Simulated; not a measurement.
# InTe monolayer under uniaxial strain along the armchair direction, normal to a, with the width clamped, part 2 of 3

Aim: how do the optical modes of InTe monolayer shift and split under this strain?

DFT PBE, scalar-relativistic, plane waves, PAW; PAW set soft_1.

So far: Starting point; Bringing the structure to rest.

**3. Tight relaxation**

Phonons need small forces and stress, so the relaxation is finished with tight tolerances on 9×9×1 k points.

File input.yaml:

```yaml
crystal:
  lattice:
    - [4.383239342, 0.0, 0.0]
    - [-2.191619671, 3.7959966211, 0.0]
    - [0.0, 0.0, 34.500008]
  atoms:
    - { symbol: In, position: [0.3333333333, 0.6666666667, 0.3597463022] }
    - { symbol: In, position: [0.3333333333, 0.6666666667, 0.2779347093] }
    - { symbol: Te, position: [0.6666666667, 0.3333333333, 0.3998381146] }
    - { symbol: Te, position: [0.6666666667, 0.3333333333, 0.2378428969] }
  periodic: [true, true, false]
kpoints:
  mp_grid: { grid: [9, 9, 1] }
hamiltonian:
  xc: pbe
  pseudopotentials: { kind: paw, paw: { folder: soft_1 } }
scf:
  occupations: { method: fixed }
output:
  forces: true
  stress: true
  eigenvalues: true
  write_density: true
  write_potential: true
  elf: true
  volumetric_format: npy
relax:
  adjacent_minimum: "off"
  f_tol: 0.001
  max_steps: 60
  cell: { stress_2d_tol: 0.002 }
```

Run with:

```
dft run input.yaml --threads 4 --pin off --max-ram 16384MiB --backend cpu --events-out ev --progress --plain --runs-dir out
```

Numbers of over 12 decimals in the logs are rounded to 6 here.

Log:

```text
[...]
Crystal: 4 atoms, lattice volume = 574.037 Å³
Basis set: ecut = 420 eV, 11293 PW (Γ), exchange–correlation on 60×60×480 points (8 copies of the dense FFT grid, shifted against one another)
Bands: 35, of which v1, the nominal top of the filled ones, is band 29 counted from 1 (28 counted from 0)
Symmetry: 12 space group operations
[...]
--- Relaxed structure (1 steps of the walk, 1 accepted, 1 SCFs on fresh bases) ---
[...]
cell:  # Å, volume = 574.0374 Å³
    - [4.383239, 0.0, 0.0]
    - [-2.191620, 3.795997, 0.0]
    - [0.0, 0.0, 34.500008]
  atoms:
    - { symbol: In, position: [0.333333, 0.666667, 0.3597463022] }
    - { symbol: In, position: [0.333333, 0.666667, 0.277935] }
    - { symbol: Te, position: [0.666667, 0.333333, 0.3998381146] }
    - { symbol: Te, position: [0.666667, 0.333333, 0.2378428969] }
[key lines of the parts left out:]
SCF converged after 8 iterations
Free energy (F): -25157.298708 eV
Fermi energy:    -5.411886 eV
P = ½ c Tr σ = -0.0003 N/m
```

Elapsed: 13 s, on 4 threads of Intel Xeon Platinum 8488C (Sapphire Rapids), shared host; peak memory 1.1 GiB; 47 s of CPU time.

Little changed from the start: no atom moved by 0.005 Å and no cell edge by 0.1 %.

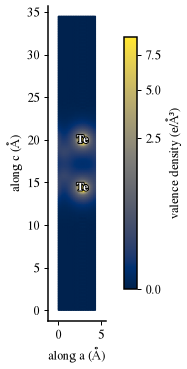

Valence density in the ac plane at fractional y = 0.333, with atoms of Te within 0.2 Å of it. It is the smooth field of the valence electrons, not physical close to the nuclei. The colour scale is stretched toward low values.

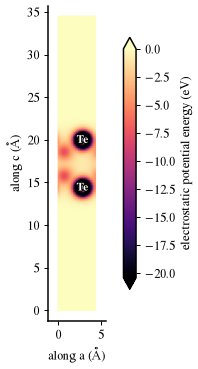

Electrostatic potential energy in the ac plane at fractional y = 0.333, with atoms of Te within 0.2 Å of it. With pseudopotentials it is smooth inside the atoms' cores, unlike the true potential.

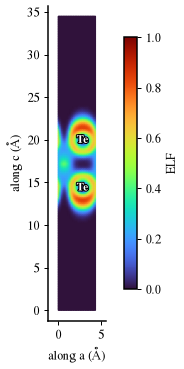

ELF in the ac plane at fractional y = 0.333, with atoms of Te within 0.2 Å of it. It is the smooth field of the valence electrons, not physical close to the nuclei.

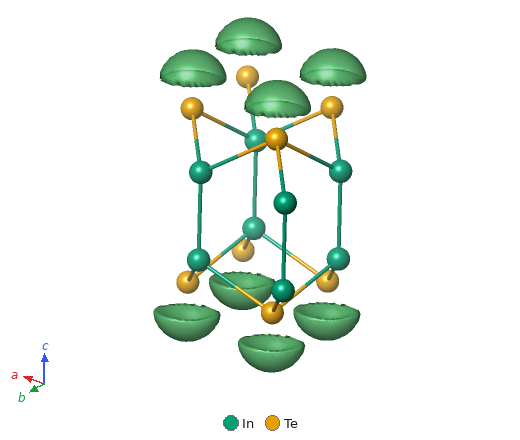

Surface of ELF = 0.76. 2×2×1 cells are drawn.

The largest force component left is 0.42 meV/Å, within the tolerances set.

**4. Modes at rest**

The force constants come from the linear response of the density to a displacement.

The modes at rest are the reference of the series.

Changes to input.yaml since step 3:

```diff
@@ -19,13 +19,4 @@
 output:
-  forces: true
-  stress: true
   eigenvalues: true
-  write_density: true
-  write_potential: true
-  elf: true
-  volumetric_format: npy
-relax:
-  adjacent_minimum: "off"
-  f_tol: 0.001
-  max_steps: 60
-  cell: { stress_2d_tol: 0.002 }
+phonons:
+  method: dfpt
```

Log:

```text
Warning: crystal.symmetry: narrowed to the stabiliser of the run's FFT grids — unitary ops 12 → 6. A phonons.method: dfpt run fills in the rows of the dynamical matrix that it does not solve by its symmetry operations, which is exact only for operations that map its FFT grids onto themselves: filled in by any other, the frequencies could depend on the order in which like atoms are typed, or, by more than the grids' own error, on where the crystal sits among the grids' points. Excluded: 6 operations. The run can therefore solve more perturbations, solve them on more k-points, or both, and cost more. [rest of the remark cut]
[...]
Crystal: 4 atoms, lattice volume = 574.037 Å³
Basis set: ecut = 420 eV, 11293 PW (Γ), exchange–correlation on 60×60×480 points (8 copies of the dense FFT grid, shifted against one another)
Bands: 35, of which v1, the nominal top of the filled ones, is band 29 counted from 1 (28 counted from 0)
Symmetry: 12 space group operations
k-points: 25 of 81 (irreducible under 2 space group operations, time reversal used)
[...]
SCF iter  12: F=-25157.298708 eV  HF=-25157.298708 eV  |F-HF|=6.55e-11  |Δ(HF+E_count)|=  1.09e-11  Δρ=3.33e-8  dr2=1.16e-11  ethr=1.00e-12  ⟨swp⟩=27.7  Hψ=8769  notcnv=0
SCF 1 converged in 12 iterations: F = -25157.298708 eV  dr2 = 1.16e-11
[...]
DFPT response loops at Γ: preconditioner auto → none (the input reference at scf.mixing.eps_inf says where Resta's filter doesn't serve); β = 0.50; Broyden in place of MSR1
SCF converged after 12 iterations
Free energy (F): -25157.298708 eV
[...]
Internal energy: -25157.298708 eV  (E = F + TS)
E sigma→0 (E₀):  -25157.298708 eV
Fermi energy:    -5.411887 eV
[...]
--- Band table (eV; the first three rows and the last of 25) ---
  k-point 0: bands = [... 25 lower, -5.8386, -5.7302, -5.7302, -5.4638, -4.0668, -3.1874, -1.6593 (-1.6593°), -1.6593 (-1.6593°), ... 2 higher]
  k-point 1: bands = [... 25 lower, -6.3540, -5.9959, -5.8678, -5.4119, -3.5228, -2.6939, -1.9483, -1.4936 (-1.4936°), ... 2 higher]
  k-point 2: bands = [... 25 lower, -6.9514, -6.3379, -6.1738, -5.5271, -3.2270, -2.9915, -1.4131 (-1.4131°), -1.2177 (-1.2177°), ... 2 higher]
  k-point 24: bands = [... 25 lower, -7.5690, -7.2878, -6.7715, -6.0016, -3.0573, -2.6170, -1.8807, -0.8725, ... 2 higher]
  ° read free of the cell's end (the report's vacuum.weakly_bound_levels)
--- Phonons (Γ-DFPT): 8 representative perturbations + reference, on 25 of 81 k-points (Σ response iterations 32) ---
  ASR residual: 1.585e-5 → 0.000e0 eV/Å²; symmetrization residual: 4.916e-5 eV/Å²
  The last average, over the group as it would stand without the narrowing to the FFT grids, took up to 7.776e-6 eV/Å² of the zone centre's force constants
  ASR residual per site (eV/Å²): 4.77e-6 1.59e-5 5.60e-6 5.17e-6
  Γ frequencies (cm⁻¹): 0.00 0.00 0.00 31.24 31.24 79.46 130.47 130.47 134.89 134.89 152.68 194.03
  non-analytic LO–TO correction: not included (Born effective charges unavailable; polar crystals: no LO–TO splitting at Γ)
```

It took 94 s on 4 threads; peak memory 2.3 GiB; 5.8 min of CPU time.

This step gave:

```
sum-rule residual before enforcement                    : 1.59e-5 eV/Å²
point group                                             : -6m2
highest optical mode at the zone centre (no LO-TO term) : 194.0 cm⁻¹
lowest optical zone-centre mode                         : 31.24 cm⁻¹
```

Without the LO-TO term. Patterns of degenerate modes are one choice out of their space. The modes at Γ (shares of kinetic energy by element, %):

```tsv
mode	frequency (cm⁻¹)	symmetry	In %	Te %
1	0.0	acoustic	47	53
2	0.0	acoustic	47	53
3	0.0	acoustic	47	53
4	31.2	E''	49	51
5	31.2	E''	49	51
6	79.5	A1'	15	85
7	130.5	E''	51	49
8	130.5	E''	51	49
9	134.9	E'	53	47
10	134.9	E'	53	47
11	152.7	A2''	53	47
12	194.0	A1'	85	15
```

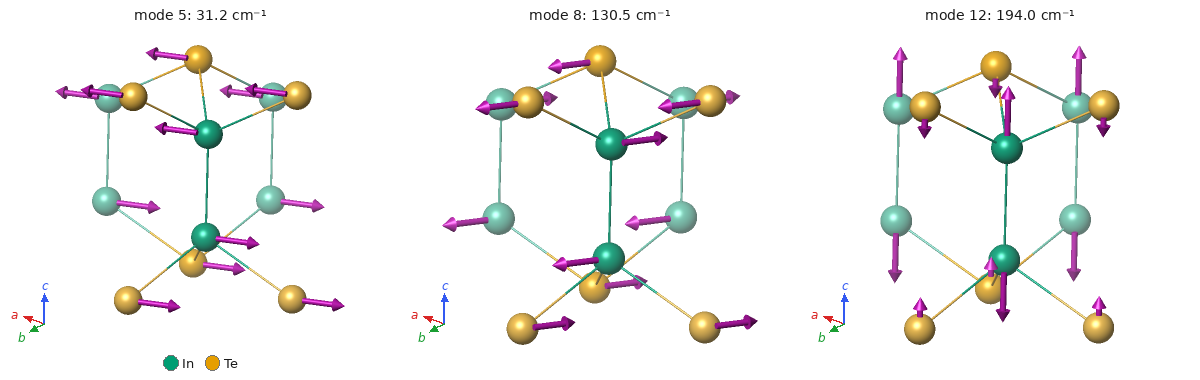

Displacement patterns of modes 5, 8 and 12 at Γ; arrows are exaggerated. Some periodic images of atoms are drawn too.

Before it was imposed, the acoustic sum rule was missed by 1.6e-5 eV/Å². Small misses are needed for a sound result but don't prove that mesh and cutoff are converged. The lowest optical mode is real, 31.2 cm⁻¹.

**5. Relaxation of a member: uniaxial strain of +5 % along the armchair direction, normal to a, with the width clamped**

The cell takes a uniaxial strain of +5 % along the armchair direction, normal to a, with the width clamped. The cell is held, and the atoms relax in it.

File input.yaml:

```yaml
crystal:
  lattice:
    - [4.383239342, 0.0, 0.0]
    - [-2.191619671, 3.9857964521, 0.0]
    - [0.0, 0.0, 34.500008]
  atoms:
    - { symbol: In, position: [0.3353586109, 0.6707172217, 0.3598442562] }
    - { symbol: In, position: [0.3353586109, 0.6707172217, 0.2778367553] }
    - { symbol: Te, position: [0.6646413891, 0.3292827783, 0.3985559758] }
    - { symbol: Te, position: [0.6646413891, 0.3292827783, 0.2391250357] }
  periodic: [true, true, false]
kpoints:
  mp_grid: { grid: [9, 9, 1] }
hamiltonian:
  xc: pbe
  pseudopotentials: { kind: paw, paw: { folder: soft_1 } }
scf:
  occupations: { method: gaussian, width: 0.02 }
output:
  forces: true
  stress: true
  eigenvalues: true
relax:
  adjacent_minimum: "off"
  f_tol: 0.001
  max_steps: 60
```

Log:

```text
[...]
F+E_penalty+E_count = -25157.24912386 eV   max|allowed force component| = 5.549e-5 eV/Å
  cell:  # Å, volume = 602.7393 Å³
    - [4.383239342, 0.0, 0.0]
    - [-2.191619671, 3.9857964521, 0.0]
    - [0.0, 0.0, 34.500008]
  atoms:
    - { symbol: In, position: [0.335772, 0.671543, 0.359871] }
    - { symbol: In, position: [0.335772, 0.671543, 0.277810] }
    - { symbol: Te, position: [0.664228, 0.328457, 0.398228] }
    - { symbol: Te, position: [0.664228, 0.328457, 0.239453] }
[key lines of the parts left out:]
SCF converged after 5 iterations
Free energy (F): -25157.249124 eV
Fermi energy:    -4.875518 eV
P = ½ c Tr σ = -1.1189 N/m
```

It took 39 s on 4 threads; peak memory 1.1 GiB.

The steps of the relaxation:

```tsv
step	energy less that of the first step (eV)	largest force component (eV/Å)
1	0.0000	0.0595
2	-0.0001	0.0630
3	-0.0008	0.0051
4	-0.0008	0.0001
```

The run keeps the 4 symmetry operations that it works with, so distortions that break them were not tested.

The atoms that moved most (Å):

```tsv
atom	dx	dy	dz	length
Te4	0.000	-0.003	0.011	0.012
Te3	0.000	-0.003	-0.011	0.012
```

The relaxed structure:

```xyz
4
Lattice="4.3832 0.0000 0.0000 -2.1916 3.9858 0.0000 0.0000 0.0000 34.5000" Properties=species:S:1:pos:R:3
In    0.0000    2.6766   12.4156
In    0.0000    2.6766    9.5844
Te    2.1916    1.3092   13.7389
Te    2.1916    1.3092    8.2611
```

Numbers from this step:

```
gap on the k-mesh : 0.9144 eV
area per atom     : 4.368 Å²
```

The largest force component left is 0.055 meV/Å.

**6. Modes of this member: uniaxial strain of +5 % along the armchair direction, normal to a, with the width clamped**

The zone-centre modes follow for uniaxial strain of +5 % along the armchair direction, normal to a, with the width clamped.

File input.yaml:

```yaml
crystal:
  lattice:
    - [4.383239342, 0.0, 0.0]
    - [-2.191619671, 3.9857964521, 0.0]
    - [0.0, 0.0, 34.500008]
  atoms:
    - { symbol: In, position: [0.3357716067, 0.6715432134, 0.3598709507] }
    - { symbol: In, position: [0.3357716067, 0.6715432134, 0.2778100608] }
    - { symbol: Te, position: [0.6642283933, 0.3284567866, 0.39822847] }
    - { symbol: Te, position: [0.6642283933, 0.3284567866, 0.2394525415] }
  periodic: [true, true, false]
kpoints:
  mp_grid: { grid: [9, 9, 1] }
hamiltonian:
  xc: pbe
  pseudopotentials: { kind: paw, paw: { folder: soft_1 } }
scf:
  occupations: { method: fixed }
output:
  eigenvalues: true
phonons:
  method: dfpt
```

Log:

```text
[...]
Crystal: 4 atoms, lattice volume = 602.739 Å³
Basis set: ecut = 420 eV, 11845 PW (Γ), exchange–correlation on 64×64×480 points (8 copies of the dense FFT grid, shifted against one another)
Bands: 35, of which v1, the nominal top of the filled ones, is band 29 counted from 1 (28 counted from 0)
Symmetry: 4 space group operations
k-points: 25 of 81 (irreducible under 2 space group operations, time reversal used)
[...]
SCF iter  12: F=-25157.249124 eV  HF=-25157.249124 eV  |F-HF|=8.37e-11  |Δ(HF+E_count)|=  2.40e-10  Δρ=2.95e-8  dr2=7.42e-12  ethr=1.00e-12  ⟨swp⟩=27.0  Hψ=8410  notcnv=0
SCF 1 converged in 12 iterations: F = -25157.249124 eV  dr2 = 7.42e-12
[...]
SCF converged after 12 iterations
Free energy (F): -25157.249124 eV
[...]
Internal energy: -25157.249124 eV  (E = F + TS)
E sigma→0 (E₀):  -25157.249124 eV
Fermi energy:    -5.332986 eV
[...]
--- Band table (eV; the first three rows and the last of 25) ---
  k-point 0: bands = [... 25 lower, -6.0503, -5.9023, -5.7927, -5.4109, -4.4186, -3.4989, -1.9578 (-1.9578°), -1.7856 (-1.7856°), ... 2 higher]
  k-point 1: bands = [... 25 lower, -6.5544, -6.0312, -5.9036, -5.3467, -3.8465, -2.9461, -2.2515, -1.6211 (-1.6211°), ... 2 higher]
  k-point 2: bands = [... 25 lower, -6.9380, -6.3162, -6.1546, -5.5024, -3.3736, -2.9399, -1.7734, -1.3002 (-1.3002°), ... 2 higher]
  k-point 24: bands = [... 25 lower, -7.5346, -7.3514, -6.6686, -5.9621, -3.2922, -2.6525, -2.0267, -1.3471, ... 2 higher]
  ° read free of the cell's end (the report's vacuum.weakly_bound_levels)
[...]
ASR residual: 4.745e-5 → 0.000e0 eV/Å²; symmetrization residual: 5.458e-5 eV/Å²
[...]
ASR residual per site (eV/Å²): 3.82e-5 4.74e-5 3.88e-5 4.46e-5
[...]
```

The job ended after 2.3 min (4 threads; peak memory 2.3 GiB).

Numbers from this step:

```
gap on the k-mesh                                       : 0.9143 eV
sum-rule residual before enforcement                    : 4.74e-5 eV/Å²
point group                                             : mm2
highest optical mode at the zone centre (no LO-TO term) : 186.7 cm⁻¹
lowest optical zone-centre mode                         : 30.41 cm⁻¹
```

Without the LO-TO term. Patterns of degenerate modes are one choice out of their space. Modes at Γ, with each element's share of the kinetic energy:

```tsv
mode	frequency (cm⁻¹)	symmetry	In %	Te %
1	0.0	acoustic	47	53
2	0.0	acoustic	47	53
3	0.0	acoustic	47	53
4	30.4	A2	49	51
5	31.5	B1	50	50
6	76.5	A1	13	87
7	122.5	B1	50	50
8	127.3	A2	51	49
9	128.1	A1	53	47
10	131.4	B2	53	47
11	144.1	B1	53	47
12	186.7	A1	87	13
```

The lowest optical mode is real, 30.4 cm⁻¹, and the highest lies at 186.7 cm⁻¹.

Between step 4 and this run (strain 5 %) the value for the highest optical mode at the zone centre (no LO-TO term) moves from 194 cm⁻¹ to 187 cm⁻¹ (-4 %).

**7. A member of the series: uniaxial strain of -3 % along the armchair direction, normal to a, with the width clamped**

The cell takes a uniaxial strain of -3 % along the armchair direction, normal to a, with the width clamped. The cell is held, and the atoms relax in it.

File input.yaml:

```yaml
crystal:
  lattice:
    - [4.383239342, 0.0, 0.0]
    - [-2.191619671, 3.6821167225, 0.0]
    - [0.0, 0.0, 34.500008]
  atoms:
    - { symbol: In, position: [0.3320928676, 0.6641857352, 0.3597001426] }
    - { symbol: In, position: [0.3320928676, 0.6641857352, 0.2779808689] }
    - { symbol: Te, position: [0.6679071324, 0.3358142648, 0.4004660873] }
    - { symbol: Te, position: [0.6679071324, 0.3358142648, 0.2372149242] }
  periodic: [true, true, false]
kpoints:
  mp_grid: { grid: [9, 9, 1] }
hamiltonian:
  xc: pbe
  pseudopotentials: { kind: paw, paw: { folder: soft_1 } }
scf:
  occupations: { method: gaussian, width: 0.02 }
output:
  forces: true
  stress: true
  eigenvalues: true
relax:
  adjacent_minimum: "off"
  f_tol: 0.001
  max_steps: 60
```

Log:

```text
[...]
Crystal: 4 atoms, lattice volume = 556.816 Å³
Basis set: ecut = 420 eV, 10881 PW (Γ), exchange–correlation on 60×60×480 points (8 copies of the dense FFT grid, shifted against one another)
Bands: 35, of which v1, the nominal top of the filled ones, is band 29 counted from 1 (28 counted from 0)
Symmetry: 4 space group operations
[...]
F+E_penalty+E_count = -25157.27857792 eV   max|allowed force component| = 2.200e-5 eV/Å
  cell:  # Å, volume = 556.8163 Å³
    - [4.383239342, 0.0, 0.0]
    - [-2.191619671, 3.6821167225, 0.0]
    - [0.0, 0.0, 34.500008]
  atoms:
    - { symbol: In, position: [0.331410, 0.662821, 0.359677] }
    - { symbol: In, position: [0.331410, 0.662821, 0.278004] }
    - { symbol: Te, position: [0.668590, 0.337179, 0.400775] }
    - { symbol: Te, position: [0.668590, 0.337179, 0.236906] }
[key lines of the parts left out:]
SCF converged after 4 iterations
Free energy (F): -25157.278578 eV
Fermi energy:    -4.685088 eV
P = ½ c Tr σ = 0.8392 N/m
```

Elapsed: 41 s, on 4 threads; peak memory 1.1 GiB.

[end of part 2 of 3]

[Logs are printed without paths, hosts, clocks, repeated set-up lines and the standing remarks that a program may print on its own settings, such as how far it seeks lower states.]

[Hosts, paths, dates, database ids (printed as entryN), source tags and the programs' standing remarks are cut or masked in the printed files.]
